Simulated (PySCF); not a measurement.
## Electronic structure of C₄H₈O₂SSi (SMILES C=C(OC(C)=O)S[SiH3]) in real space

Input

```
{"job": {"kind": "nmr", "xc": "BHandHLYP", "basis": "pcSseg-1", "solvent": "dichloromethane", "pop": false}, "charge": 0, "multiplicity": 1}
C     -0.427395     1.618367    -1.385912
C     -0.791654     0.648761    -0.558469
O      0.012240     0.064574     0.393632
C      1.348073     0.438205     0.497212
C      2.239183    -0.390586    -0.374501
O      1.687930     1.280334     1.265576
S     -2.382009    -0.084914    -0.549091
Si    -2.112594    -1.278273     1.242004
H     -1.133655     2.006872    -2.092574
H      0.554850     2.056508    -1.357221
H      3.263315    -0.035672    -0.310046
H      1.886391    -0.354867    -1.403744
H      2.186148    -1.425803    -0.039689
H     -1.107655    -2.294616     0.960476
H     -1.783739    -0.386569     2.340176
H     -3.439430    -1.862321     1.372172
```

Command:

```sh
OMP_NUM_THREADS=1 python ens_run.py task.json out
```

Geometry: GFN2-xTB.

The calculation used BHandHLYP/pcSseg-1, SCF density, in a dichloromethane solvent model, non-relativistic (PySCF).

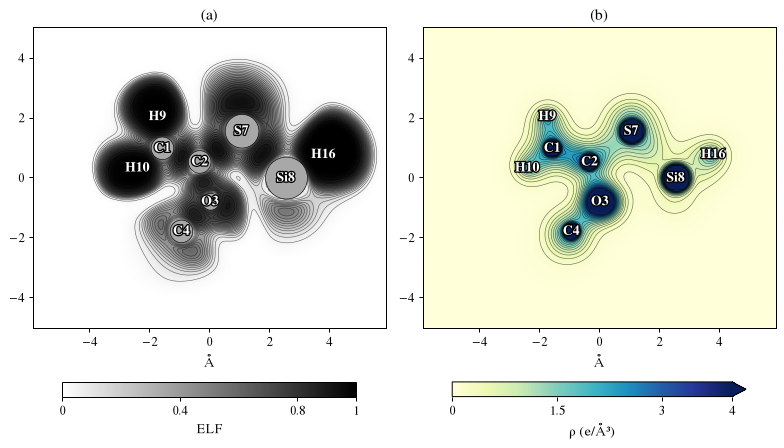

Figure 1. (a) ELF; (b) electron density on the plane of atoms C2, O3 and C4. Grey discs cover the atomic cores in the ELF map.

What do the fields say about this system?

Answer.
- Atoms in the plane: C, O, S, Si and H.
- C–C (1.33 Å): the density is about 2.4 e/Å³ at the midpoint; the ELF peaks at about 0.95 between the atoms; a short, multiple covalent bond.
- C–S (1.75 Å): ρ at the midpoint is about 1.4 e/Å³; the ELF peaks at about 0.95 between the atoms, as expected for localised, covalent bonding.
- Si–S (2.17 Å): the density is about 0.82 e/Å³ at the midpoint; the ELF peaks at about 0.95 between the atoms: a covalent bond.
- C–H (1.07 Å): ρ at the midpoint is about 2.1 e/Å³; the ELF climbs to about 1 towards the hydrogen, as it does in any bond to H: a covalent bond by its length.
- C–O (1.38 Å): ρ at the midpoint is about 2.2 e/Å³, with its minimum of 1.8 e/Å³ about 0.5 Å from C; the ELF peaks at about 0.90 between the atoms: a polar covalent bond.
- The ELF also peaks beside S7, away from the bonds: lone-pair regions.

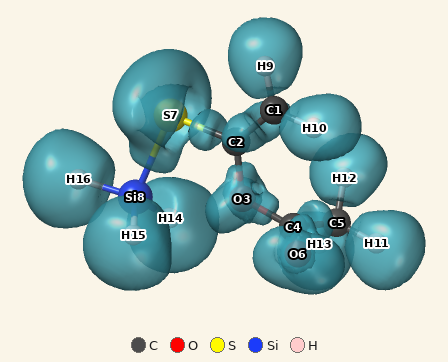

Figure 2. Isosurface of the ELF at 0.75 (cyan), seen at a tilt. Core shells and regions of very low density are left out.

Where are the electrons localised?

Answer. The surface consists of two regions between bonded C–C atoms (shared pairs), one region between bonded C–S atoms (shared pairs), eight regions around hydrogen nuclei, two regions on O in which the atom's valence shell and bonds are merged and one region on S in which the atom's valence shell and bonds are merged.


C–O (1.19 Å): the ELF peaks at about 0.85 between the atoms; a short, multiple covalent bond.

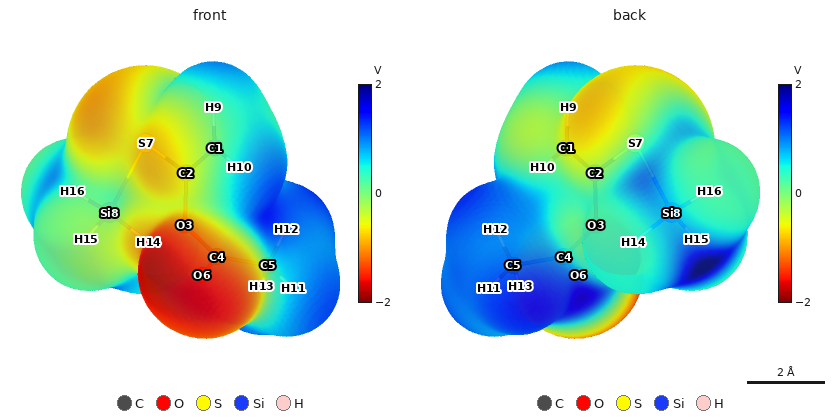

Figure 3. The electrostatic potential painted on the density surface at 0.002 e/bohr³, seen from the front and from behind; red is negative and blue positive.

Which sites attract a positive test charge, and which a negative one?

Answer. A positive charge is drawn to the negative regions and a negative charge to the positive ones. The most negative region (about −1.8 V) lies over O6, the most positive (about +1.8 V) over Si8. O6 is a likely acceptor of a hydrogen bond.

Time and hardware: the BHandHLYP/pcSseg-1 NMR shielding run behind this (16 atoms in its input) took 30 s of wall time on one thread of Arm Neoverse V2, with a peak memory of 1 GiB. The host was shared with other jobs, which can slow a run.
